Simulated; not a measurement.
# P: one candidate structure

Where does P go from the start given, random cell without symmetry?

Method: DFT PBE, scalar-relativistic, plane waves, PAW.

**1. The system as given**

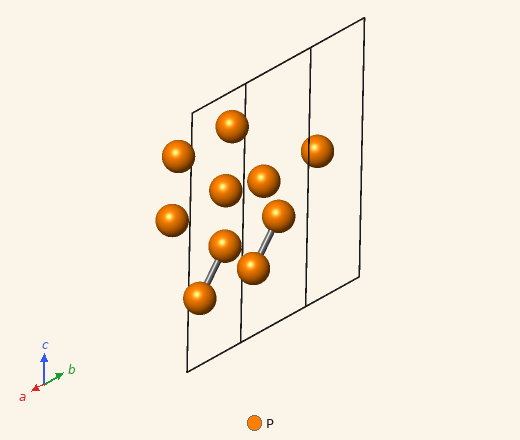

Start, viewed slightly off an axis; phosphorus orange. 2×1×1 cells are drawn.

Coordinates:

```
P
1.0
     4.90774    0.00000    0.00000
     2.46424    5.35198    0.00000
    -0.47579    3.99791    6.68518
P
5
Direct
  0.74780 0.18563 0.62492
  0.91126 0.30281 0.86111
  0.66284 0.92196 0.58010
  0.13804 0.36489 0.41022
  0.32620 0.24401 0.26124
```

**2. Coarse relaxation**

The input, input.yaml:

```yaml
crystal:
  lattice:
    - [4.9077416117, 0.0, 0.0]
    - [2.4642351484, 5.351984404, 0.0]
    - [-0.4757897477, 3.9979080573, 6.6851845457]
  atoms:
    - { symbol: P, position: [0.7478034086, 0.1856332725, 0.6249235059] }
    - { symbol: P, position: [0.9112594894, 0.3028082642, 0.861110135] }
    - { symbol: P, position: [0.662844018, 0.9219638638, 0.5801041467] }
    - { symbol: P, position: [0.1380385089, 0.3648945125, 0.4102152215] }
    - { symbol: P, position: [0.3261973997, 0.2440149137, 0.2612364392] }
basis:
  ecutwfc: 420
kpoints:
  mp_grid: { grid: [4, 4, 4] }
hamiltonian:
  xc: pbe
scf:
  occupations: { method: gaussian, width: 0.1 }
  lower_state_search: "off"
output:
  forces: true
  stress: true
  eigenvalues: true
relax:
  adjacent_minimum: "off"
  f_tol: 0.04
  max_steps: 70
  cell: { stress_tol: 0.4 }
```

Log:

```text
Warning: RAYON_NUM_THREADS=1 ignored (pool sized by the plan → 1); use --threads N
Engine: dft, x86_64-unknown-linux-gnu
Pseudopotentials: kind: paw
Pseudopotential: P, paw, valence charge 5, recommended cutoff 420 eV (normal), P.paw
Functional definition: PBE
  parameter kappa = 0.804
  parameter beta = 0.06672455060314922
  exchange = pbe_x(kappa = kappa, mu = beta*pi^2/3)
  correlation = pbe_c(beta = beta)
Crystal: 5 atoms, lattice volume = 175.594 Å³
Basis set: ecut = 420 eV, 3419 PW (Γ), exchange–correlation on 72×80×108 points (8 copies of the dense FFT grid, shifted against one another)
Bands: 18, of which v1, the nominal top of the filled ones, is band 13 counted from 1 (12 counted from 0)
Symmetry: 1 space group operations
Space group: P1 (ITA 1), of the structure as read, at distance tolerance 5.6e-5 Å
k-points: 36 of 64 (time reversal used)
Non-local potential: P, projectors of the file, l = 0: 2, l = 1: 2, l = 2: 2
PAW form: soft (Blöchl's): semilocal exchange-correlation on the pseudo side does not see the compensation charge
PAW one-centre angular grid: P, 110 points (default); XC on 64 Gauss nodes
Initial density: superposition of atomic densities (neutral atoms: chi_scale 0, normalization atom), corrected by the library's trained network
Initial wavefunctions: pseudopotential atomic-orbital guess
Functional: x = pbe(κ = 0.804, μ = 0.2195149727645171), c = pbe(β = 0.06672455060314922)
SCF iter   1: F=—  HF=-3771.577703 eV  |F-HF|=—  |Δ(HF+E_count)|=         —  Δρ=7.02e-3  dr2=3.31e-1  ethr=1.77e-3  ⟨swp⟩=8.1  Hψ=4757  notcnv=0
preconditioner: auto → LDOS  [metal: Δε(μ)=0.013 eV  Ē_g=6.789 eV  σ=0.100 eV  W_gap=0.07  n_scr=20 (ndim 8)  ℏωp=13.4 eV  f_vac=0.127  D(μ)=4.48/eV (n_scr^D=28)  β→1.0]
SCF iter   2: F=—  HF=-3771.544319 eV  |F-HF|=—  |Δ(HF+E_count)|=   3.34e-2  Δρ=4.03e-3  dr2=4.71e-2  ethr=1.32e-3  ⟨swp⟩=3.3  Hψ=1433  notcnv=0  defer=26
SCF iter   3: F=—  HF=-3771.536523 eV  |F-HF|=—  |Δ(HF+E_count)|=   7.80e-3  Δρ=2.02e-3  dr2=2.49e-2  ethr=1.89e-4  ⟨swp⟩=2.9  Hψ=1487  notcnv=0  defer=26
SCF iter   4: F=—  HF=-3771.532885 eV  |F-HF|=—  |Δ(HF+E_count)|=   3.64e-3  Δρ=8.88e-4  dr2=5.08e-3  ethr=9.97e-5  ⟨swp⟩=2.1  Hψ=947  notcnv=0  defer=26
SCF iter   5: F=—  HF=-3771.532110 eV  |F-HF|=—  |Δ(HF+E_count)|=   7.74e-4  Δρ=2.30e-4  dr2=2.76e-4  ethr=2.03e-5  ⟨swp⟩=1.6  Hψ=779  notcnv=0  defer=26
SCF iter   6: F=—  HF=-3771.532067 eV  |F-HF|=—  |Δ(HF+E_count)|=   4.30e-5  Δρ=6.32e-5  dr2=2.17e-5  ethr=1.10e-6  ⟨swp⟩=2.8  Hψ=1148  notcnv=0  defer=26
SCF iter   7: F=—  HF=-3771.532061 eV  |F-HF|=—  |Δ(HF+E_count)|=   5.86e-6  Δρ=1.94e-5  dr2=1.37e-6  ethr=8.68e-8  ⟨swp⟩=2.8  Hψ=1120  notcnv=0  defer=26
SCF iter   8: F=—  HF=-3771.532061 eV  |F-HF|=—  |Δ(HF+E_count)|=   1.05e-7  Δρ=6.13e-6  dr2=1.45e-7  ethr=5.48e-9  ⟨swp⟩=2.9  Hψ=1324  notcnv=0  defer=26
SCF iter   9: F=-3771.532061 eV  HF=-3771.532061 eV  |F-HF|=2.44e-9  |Δ(HF+E_count)|=   1.12e-8  Δρ=1.69e-6  dr2=7.96e-9  ethr=4.00e-10  ⟨swp⟩=11.5  Hψ=3723  notcnv=0
SCF 1 converged in 9 iterations: F = -3771.532061 eV  dr2 = 7.96e-9
relax step   1: F+E_penalty+E_count = -3771.53206121 eV  Δ(F+E_penalty+E_count) = +0.000e0 eV  max|allowed force component| = 9.067e0 eV/Å  Δτ_max = 0.0000 Å  P = +6.254 GPa  Ω = 175.594 Å³  (9 SCF iters, dr2 threshold 1.00e-7 eV, accepted)
[... from here on, the SCF cycles and remarks between the steps are left out, and one step in 2 is shown ...]
relax step   2: F+E_penalty+E_count = -3774.42455562 eV  Δ(F+E_penalty+E_count) = -2.892e0 eV  max|allowed force component| = 2.605e0 eV/Å  Δτ_max = 0.1945 Å  P = -0.639 GPa  Ω = 168.391 Å³  energy of the carried Pulay correction = +5.109e-4 eV  (8 SCF iters, dr2 threshold 5.00e-7 eV, accepted)
relax step   4: F+E_penalty+E_count = -3775.49165145 eV  Δ(F+E_penalty+E_count) = -3.225e-1 eV  max|allowed force component| = 8.937e-1 eV/Å  Δτ_max = 0.1949 Å  P = -1.405 GPa  Ω = 157.900 Å³  energy of the carried Pulay correction = +1.295e-3 eV  (8 SCF iters, dr2 threshold 5.00e-7 eV, accepted)
relax step   6: F+E_penalty+E_count = -3776.18570925 eV  Δ(F+E_penalty+E_count) = -3.523e-1 eV  max|allowed force component| = 7.601e-1 eV/Å  Δτ_max = 0.1964 Å  P = -1.422 GPa  Ω = 142.357 Å³  energy of the carried Pulay correction = +2.551e-3 eV  (7 SCF iters, dr2 threshold 5.00e-7 eV, accepted)
relax step   8: F+E_penalty+E_count = -3776.35062823 eV  Δ(F+E_penalty+E_count) = -8.357e-2 eV  max|allowed force component| = 4.101e-1 eV/Å  Δτ_max = 0.0988 Å  P = -0.487 GPa  Ω = 136.602 Å³  energy of the carried Pulay correction = +3.048e-3 eV  (7 SCF iters, dr2 threshold 5.00e-7 eV, accepted)
relax step  10: F+E_penalty+E_count = -3776.39071283 eV  Δ(F+E_penalty+E_count) = -4.008e-2 eV  max|allowed force component| = 1.023e-1 eV/Å  Δτ_max = 0.0777 Å  P = -0.100 GPa  Ω = 132.621 Å³  energy of the carried Pulay correction = +3.403e-3 eV  (9 SCF iters, accepted)
relax step  12: F+E_penalty+E_count = -3776.40445652 eV  Δ(F+E_penalty+E_count) = -5.942e-3 eV  max|allowed force component| = 7.096e-2 eV/Å  Δτ_max = 0.0270 Å  P = +0.083 GPa  Ω = 129.986 Å³  energy of the carried Pulay correction = +3.643e-3 eV  (5 SCF iters, dr2 threshold 5.00e-7 eV, accepted)
relax step  14: F+E_penalty+E_count = -3776.43862097 eV  Δ(F+E_penalty+E_count) = -1.939e-2 eV  max|allowed force component| = 1.719e-1 eV/Å  Δτ_max = 0.1127 Å  P = -0.037 GPa  Ω = 120.976 Å³  energy of the carried Pulay correction = +4.496e-3 eV  (6 SCF iters, dr2 threshold 5.00e-7 eV, accepted)
relax step  16: F+E_penalty+E_count = -3776.50887119 eV  Δ(F+E_penalty+E_count) = -4.196e-2 eV  max|allowed force component| = 1.900e-1 eV/Å  Δτ_max = 0.1502 Å  P = +0.178 GPa  Ω = 109.520 Å³  energy of the carried Pulay correction = +5.657e-3 eV  (7 SCF iters, dr2 threshold 5.00e-7 eV, accepted)
relax step  18: F+E_penalty+E_count = -3776.68162231 eV  Δ(F+E_penalty+E_count) = -1.043e-1 eV  max|allowed force component| = 5.741e-1 eV/Å  Δτ_max = 0.1908 Å  P = +1.391 GPa  Ω = 102.260 Å³  energy of the carried Pulay correction = +6.442e-3 eV  (7 SCF iters, dr2 threshold 5.00e-7 eV, accepted)
relax step  20: F+E_penalty+E_count = -3777.05991978 eV  Δ(F+E_penalty+E_count) = -2.009e-1 eV  max|allowed force component| = 5.324e-1 eV/Å  Δτ_max = 0.1951 Å  P = -1.216 GPa  Ω = 103.419 Å³  energy of the carried Pulay correction = +6.314e-3 eV  (6 SCF iters, dr2 threshold 5.00e-7 eV, accepted)
relax step  22: F+E_penalty+E_count = -3777.09783999 eV  Δ(F+E_penalty+E_count) = +9.785e-2 eV  max|allowed force component| = 5.129e-1 eV/Å  Δτ_max = 0.1594 Å  P = -1.015 GPa  Ω = 109.293 Å³  energy of the carried Pulay correction = +5.681e-3 eV  (7 SCF iters, dr2 threshold 5.00e-7 eV, rejected (line search))
relax step  24: F+E_penalty+E_count = -3777.31234602 eV  Δ(F+E_penalty+E_count) = -3.391e-2 eV  max|allowed force component| = 1.236e-1 eV/Å  Δτ_max = 0.0604 Å  P = +0.800 GPa  Ω = 105.466 Å³  energy of the carried Pulay correction = +6.091e-3 eV  (6 SCF iters, dr2 threshold 5.00e-7 eV, accepted)
relax step  26: F+E_penalty+E_count = -3777.34715238 eV  Δ(F+E_penalty+E_count) = -1.017e-2 eV  max|allowed force component| = 9.092e-2 eV/Å  Δτ_max = 0.0446 Å  P = -0.157 GPa  Ω = 109.982 Å³  energy of the carried Pulay correction = +5.609e-3 eV  (6 SCF iters, dr2 threshold 5.00e-7 eV, accepted)
relax step  28: F+E_penalty+E_count = -3777.35118275 eV  Δ(F+E_penalty+E_count) = +3.316e-4 eV  max|allowed force component| = 6.487e-2 eV/Å  Δτ_max = 0.0550 Å  P = +0.286 GPa  Ω = 108.992 Å³  energy of the carried Pulay correction = +5.713e-3 eV  (6 SCF iters, dr2 threshold 2.58e-7 eV, rejected (line search))
relax step  30: F+E_penalty+E_count = -3777.35672576 eV  Δ(F+E_penalty+E_count) = -2.803e-3 eV  max|allowed force component| = 5.145e-2 eV/Å  Δτ_max = 0.0554 Å  P = +0.138 GPa  Ω = 109.300 Å³  energy of the carried Pulay correction = +5.680e-3 eV  (8 SCF iters, accepted)
relax step  32: F+E_penalty+E_count = -3777.36381966 eV  Δ(F+E_penalty+E_count) = -3.488e-3 eV  max|allowed force component| = 2.320e-1 eV/Å  Δτ_max = 0.1951 Å  P = +0.111 GPa  Ω = 107.313 Å³  energy of the carried Pulay correction = +5.892e-3 eV  (7 SCF iters, dr2 threshold 5.00e-7 eV, accepted)
relax step  34: F+E_penalty+E_count = -3777.39056724 eV  Δ(F+E_penalty+E_count) = -2.214e-2 eV  max|allowed force component| = 1.229e-1 eV/Å  Δτ_max = 0.0277 Å  P = -0.517 GPa  Ω = 106.472 Å³  energy of the carried Pulay correction = +5.982e-3 eV  (7 SCF iters, dr2 threshold 5.00e-7 eV, accepted)
relax step  36: F+E_penalty+E_count = -3777.41564743 eV  Δ(F+E_penalty+E_count) = -1.111e-2 eV  max|allowed force component| = 9.248e-2 eV/Å  Δτ_max = 0.0590 Å  P = +0.209 GPa  Ω = 100.644 Å³  energy of the carried Pulay correction = +6.622e-3 eV  (6 SCF iters, dr2 threshold 5.00e-7 eV, accepted)
relax step  38: F+E_penalty+E_count = -3777.41824395 eV  Δ(F+E_penalty+E_count) = -2.597e-3 eV  max|allowed force component| = 1.709e-2 eV/Å  Δτ_max = 0.0319 Å  P = -0.055 GPa  Ω = 100.322 Å³  energy of the carried Pulay correction = +6.658e-3 eV  (8 SCF iters, accepted)
relax step  40: F+E_penalty+E_count = -3777.43132762 eV  Δ(F+E_penalty+E_count) = +3.487e-4 eV  max|allowed force component| = 3.530e-2 eV/Å  Δτ_max = 0.0235 Å  P = +0.246 GPa  Ω = 101.489 Å³  energy of the carried Pulay correction = -1.488e-4 eV  (5 SCF iters, dr2 threshold 4.58e-7 eV, rejected (line search))
relax step  42: F+E_penalty+E_count = -3777.43377341 eV  Δ(F+E_penalty+E_count) = -1.283e-4 eV  max|allowed force component| = 9.734e-3 eV/Å  Δτ_max = 0.0000 Å  P = +0.044 GPa  Ω = 101.191 Å³  stress off target by 1.75e-1 GPa  SCF on the basis re-selected at this cell (its energy is not comparable with the rows above)  (3 SCF iters)
[... 1 line left out ...]
SCF converged after 3 iterations
Free energy (F): -3777.433773 eV
Harris-Foulkes:  -3777.433773 eV  (|F-HF|=1.82e-9)
Internal energy: -3777.428944 eV  (E = F + TS)
E sigma→0 (E₀):  -3777.431359 eV
Entropy (-TS):   -0.004830 eV (-0.966 meV/atom)
Fermi energy:    6.579376 eV
--- Per-component energies (eV) ---
  E_band       = 6.413064
  E_kinetic    = 347.904449
  E_local      = -398.647326  (includes V_loc(G=0)·N_el)
  E_nonlocal   = 169.060874
  E_hartree    = 113.380317
  E_xc         = -305.357756
  E_vxc        = -301.149175  (∫ρ·V_xc dr)
  E_paw        = -2846.470832  (= ΣΔE_a)
  E_vpaw       = -37.516497  (= ΣTr[D̂ρ^β])
  E_aug_tail   = 0.000016  (compensation charges beyond the density's cutoff)
  E_ewald      = -857.298686
  E_smearing   = -0.004830  (= −TS)
  E_closure    = -0.000000  (closes the sum)
  Σ components = -3777.433773   (vs F -3777.433773, Δ=0.00e0)
--- Forces (eV/Å), atoms counted from 1 ---
  atom   1  P      0.00453328     0.00654691     0.00169854
  atom   2  P      0.00099745    -0.00549974    -0.00637166
  atom   3  P     -0.00636085    -0.00170383    -0.00334925
  atom   4  P      0.00216280     0.00204619     0.00973394
  atom   5  P     -0.00133409    -0.00138788    -0.00171301
  max |Σ_I F_I| component: 1.66e-6 eV/Å
--- Stress (GPa, compression-positive) ---
        0.105428       0.088041       0.027527
        0.088042       0.063647      -0.019894
        0.027527      -0.019894      -0.038505
  P = ⅓ Tr σ = 0.0435 GPa (0.435 kbar)
--- Band table (eV; the first three rows and the last of 36) ---
  k-point 0: bands = ["-8.6887", "-4.2087", "-3.7500", "-2.8333", "-1.0358", "0.6368", "1.4562", "1.6760", "2.2285", "2.7395", "4.2026", "5.9674", "6.1605", "7.9081", "8.9621", "9.1132", "9.6011", "10.4575"]
  k-point 1: bands = ["-8.2898", "-5.3513", "-4.2686", "-2.0590", "-1.4502", "0.9722", "1.6991", "2.2923", "2.7233", "3.7294", "4.1685", "5.6383", "6.1135", "8.2889", "8.5803", "9.2973", "9.4274", "10.0294"]
  k-point 2: bands = ["-7.2372", "-7.0099", "-4.3141", "-2.0823", "-1.5466", "0.7298", "2.4527", "3.3439", "3.8979", "4.1242", "4.4496", "5.2461", "5.6836", "7.3809", "8.2519", "8.4894", "9.6287", "10.2494"]
  k-point 35: bands = ["-7.2330", "-6.9975", "-4.3431", "-2.0880", "-1.5650", "0.7349", "2.4658", "3.3658", "3.9073", "4.1406", "4.4433", "5.2705", "5.7041", "7.3627", "8.2639", "8.4801", "9.5581", "10.2275"]
--- Relaxed structure (40 steps of the walk, 35 accepted, 2 SCFs on fresh bases) ---
  F+E_penalty+E_count = -3777.43377341 eV   max|allowed force component| = 9.734e-3 eV/Å   (the final SCF, on the basis selected at the relaxed cell)
  cell:  # Å, volume = 101.1912 Å³
    - [5.232263745395705, 0.9778941157168781, 0.28764023556229906]
    - [3.6935934524279324, 5.287761180546494, 0.1484486913048909]
    - [0.6811689854702209, 3.4933688257610793, 4.204123822067892]
  atoms:
    - { symbol: P, position: [0.7298176234935743, 0.4234659621060893, 0.5359289883843095] }
    - { symbol: P, position: [0.776142744589672, 0.3770726164096948, 0.9635451629213448] }
    - { symbol: P, position: [0.6879425070322223, 0.8561520291801678, 0.767748162193572] }
    - { symbol: P, position: [0.20994573497108163, 0.33319918557535305, 0.3472253325669928] }
    - { symbol: P, position: [0.3822942145134496, 0.02942503342869468, 0.12314180223378138] }
```

It took 5.8 min on 1 thread of an x86-64 CPU, shared host; peak memory 0.48 GiB.

The steps of the relaxation:

| step | E - E(step 1) (eV/cell) | largest force component (eV/Å) | pressure (GPa) | volume (Å³) |
| --- | --- | --- | --- | --- |
| 1 | 0.0000 | 9.0672 | 6.25 | 175.59 |
| 2 | -2.8925 | 2.6050 | -0.64 | 168.39 |
| 3 | -3.6371 | 1.0365 | -0.80 | 163.20 |
| 4 | -3.9596 | 0.8937 | -1.40 | 157.90 |
| 5 | -4.3013 | 0.6497 | -2.16 | 150.46 |
| 6 | -4.6536 | 0.7601 | -1.42 | 142.36 |
| 7 | -4.7350 | 0.8823 | 1.83 | 133.42 |
| 8 | -4.8186 | 0.4101 | -0.49 | 136.60 |
| 9 | -4.7638 | 0.5351 | 0.99 | 130.31 |
| 10 | -4.8587 | 0.1023 | -0.10 | 132.62 |
| 11 | -4.8665 | 0.0884 | 0.18 | 130.98 |
| 12 | -4.8724 | 0.0710 | 0.08 | 129.99 |
| 13 | -4.8872 | 0.1060 | 0.10 | 125.91 |
| 14 | -4.9066 | 0.1719 | -0.04 | 120.98 |
| 15 | -4.9348 | 0.2520 | 0.16 | 115.42 |
| 16 | -4.9768 | 0.1900 | 0.18 | 109.52 |
| 17 | -5.0453 | 0.4386 | 1.54 | 105.32 |
| 18 | -5.1496 | 0.5741 | 1.39 | 102.26 |
| 19 | -5.3269 | 0.7107 | 0.10 | 102.16 |
| 20 | -5.5279 | 0.5324 | -1.22 | 103.42 |
| 21 | -5.6636 | 0.5668 | -1.60 | 103.98 |
| 22 | -5.5658 | 0.5129 | -1.01 | 109.29 |
| 23 | -5.7464 | 0.2902 | -0.27 | 104.13 |
| 24 | -5.7803 | 0.1236 | 0.80 | 105.47 |
| 25 | -5.8049 | 0.1230 | 0.34 | 107.81 |
| 26 | -5.8151 | 0.0909 | -0.16 | 109.98 |
| 27 | -5.8195 | 0.0642 | -0.05 | 110.14 |
| 28 | -5.8191 | 0.0649 | 0.29 | 108.99 |
| 29 | -5.8219 | 0.0220 | -0.03 | 109.77 |
| 30 | -5.8247 | 0.0514 | 0.14 | 109.30 |
| 31 | -5.8283 | 0.1074 | 0.20 | 108.86 |
| 32 | -5.8318 | 0.2320 | 0.11 | 107.31 |
| 33 | -5.8364 | 0.2141 | -0.66 | 105.94 |
| 34 | -5.8585 | 0.1229 | -0.52 | 106.47 |
| 35 | -5.8725 | 0.2124 | 0.90 | 100.27 |
| 36 | -5.8836 | 0.0925 | 0.21 | 100.64 |
| 37 | -5.8837 | 0.0865 | 0.20 | 99.31 |
| 38 | -5.8862 | 0.0171 | -0.06 | 100.32 |
| 39 | -5.8996 | 0.0176 | 0.12 | 100.32 |
| 40 | -5.8993 | 0.0353 | 0.25 | 101.49 |
| 41 | -5.9016 | 0.0097 | 0.04 | 101.19 |
| 42 | -5.9017 | 0.0097 | 0.04 | 101.19 |

Step 1 is the start. Steps 39, 42 each repeat the geometry before them on a plane-wave basis chosen anew, so the energy can jump there without any move. The walk judges its steps with a correction for the finite basis (Pulay term) that this column leaves out, so accepted steps can climb here and lower ones be refused.

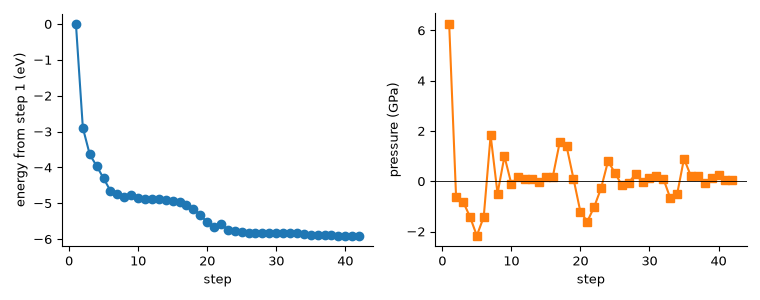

Energy and pressure along the relaxation.

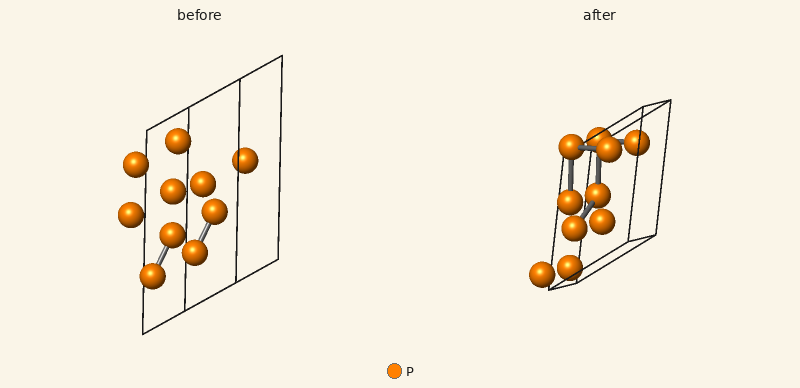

Before and after, at one scale.

|  | before | after | change |
| --- | --- | --- | --- |
| a (Å) | 4.908 | 5.331 | +8.6 % |
| b (Å) | 5.892 | 6.452 | +9.5 % |
| c (Å) | 7.804 | 5.508 | -29.4 % |
| α (°) | 63.91 | 52.55 | -17.8 % |
| β (°) | 93.50 | 73.81 | -21.1 % |
| γ (°) | 65.28 | 44.48 | -31.9 % |
| volume (Å³/atom) | 35.12 | 20.24 | -42.4 % |
| shortest distance (Å) | 1.738 | 2.182 | +25.5 % |
| space group (0.01 Å) | P1 | P1 | same |

[end of part 1 of 3]
